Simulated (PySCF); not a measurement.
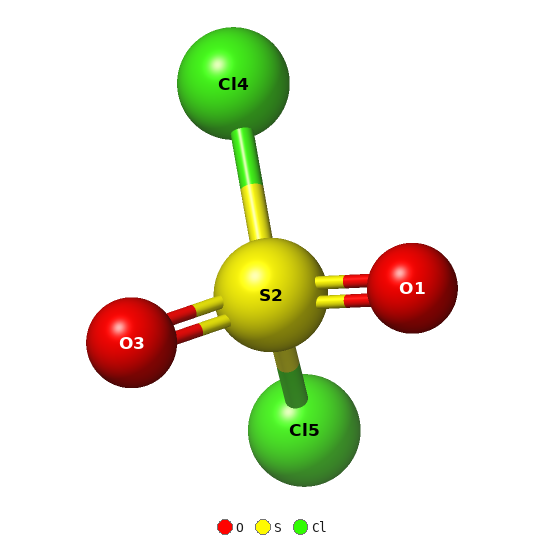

The geometry was computed by an optimisation with GFN2-xTB. No frequency run is at hand to confirm it as a minimum. Method: B3LYP/pcJ-1 indirect spin-spin coupling, non-relativistic, gas phase (PySCF 2.14.0). Isotopes: 17O, 33S.

Give the spin–spin coupling constants of these pairs, with the number of bonds between them: O1/S2, S2/O3, O1/O3.

| pair | bonds apart | J (Hz) |
| --- | --- | --- |
| O1, S2 | 1 | 69.6 |
| S2, O3 | 1 | 69.6 |
| O1, O3 | 2 | −7.4 |

Time and hardware: the B3LYP/pcJ-1 indirect spin-spin coupling run behind this (5 atoms in its input) needed 14 s on one thread (processor not recorded).
